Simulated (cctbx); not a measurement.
# What bonding does to the structure factors of BeS

BeS in the cubic space group F4̄3m, a = 4.889 Å. Static structure factors of the conventional cell, from a PBE density from GPAW (a 450 eV cutoff and 7 × 7 × 7 k-points), are set against those of free spherical atoms at the same places. The geometry is the one relaxed with PBE. The right panel gives the relative changes of the structure factors for X-rays and for electrons, without the weakest reflections.

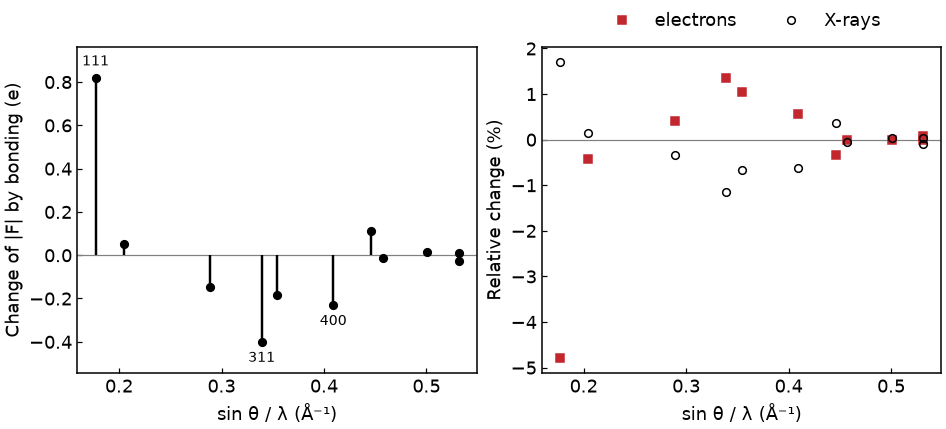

Among the reflections shown the largest change is on 111: |F| goes from 47.92 to 48.74 e, a change of +1.7 %. Electrons feel the nuclei and the electrons together, and at low angles the two nearly cancel, so the same change of density weighs more: for electrons the structure factor of 111 changes by −4.8 %, for X-rays by 1.7 %.

| reflection | d (Å) | free atoms (e) | crystal (e) | change (e) |
| --- | --- | --- | --- | --- |
| 111 | 2.823 | 47.92 | 48.74 | 0.819 |
| 200 | 2.445 | 35.87 | 35.92 | 0.052 |
| 220 | 1.729 | 43.74 | 43.60 | −0.145 |
| 311 | 1.474 | 34.64 | 34.24 | −0.402 |
| 222 | 1.411 | 26.97 | 26.79 | −0.182 |
| 400 | 1.222 | 37.06 | 36.83 | −0.232 |
| 331 | 1.122 | 30.32 | 30.43 | 0.110 |
| 420 | 1.093 | 23.68 | 23.67 | −0.015 |

Unless a measurement is named, the values are calculated.

Wall times in the study that this comes from, which may hold more runs than are used here (BeS), on shared hosts:

| program | run | level | atoms | k-mesh | cutoff | hardware | wall time |
| --- | --- | --- | --- | --- | --- | --- | --- |
| GPAW | SCF and density | PBE | 2 | 7×7×7 | 450 eV | 4 MPI ranks of Arm Neoverse V2 | 3.7 s |
| cctbx | structure factors | – | – | – | – | 1 thread of Arm Neoverse V2 | 0.26 s |

Each time is that of one step. Some steps read the files of earlier runs, which need not all be listed here.
